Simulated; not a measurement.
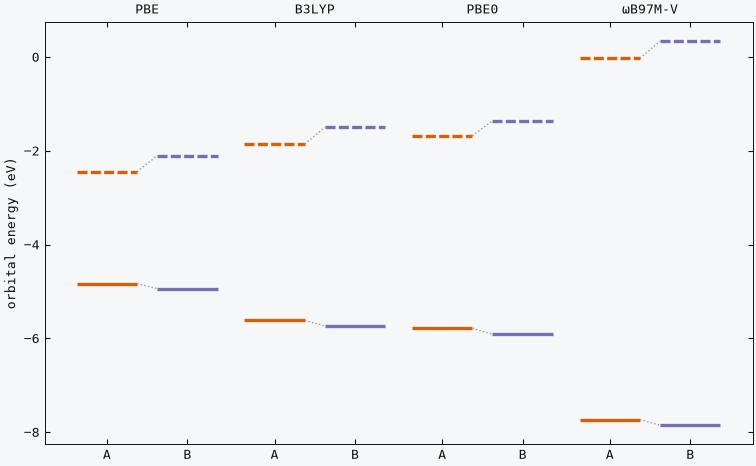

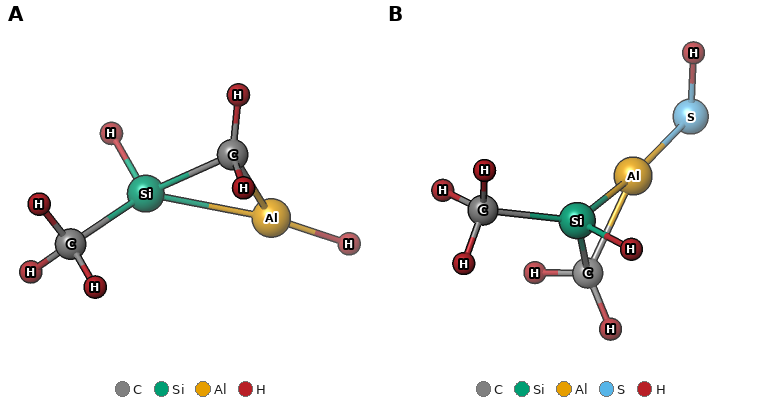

One change: A, C₂H₇AlSi (SMILES C[Si@H]1[CH2][AlH]1), becomes B, C₂H₇AlSSi (SMILES C[Si@H]1[CH2][Al]1[SH]). H on Al is replaced by SH. HOMO (solid) and LUMO (dashed) computed in def2-TZVPP at PBE0-D4/def2-TZVP geometries, both minima by their frequencies, gas phase. Empty levels above zero depend strongly on the basis.

Q: What does the change do to HOMO and LUMO?

A: PBE: the HOMO falls by 0.10 eV, the LUMO rises by 0.34 eV, and the separation goes from 2.39 to 2.83 eV. B3LYP: the HOMO falls by 0.11 eV, the LUMO rises by 0.36 eV, and the separation goes from 3.76 to 4.23 eV. PBE0: the HOMO falls by 0.12 eV, the LUMO rises by 0.32 eV, and the separation goes from 4.11 to 4.55 eV. ωB97M-V: the HOMO falls by 0.12 eV, the LUMO rises by 0.37 eV, and the separation goes from 7.71 to 8.19 eV.

Q: Do the functionals agree on the effect?

A: They agree on the direction for both levels; the HOMO shift lies between −0.12 and −0.10 eV and the LUMO shift between 0.32 and 0.37 eV, while the separations themselves differ by up to 5.4 eV between functionals.
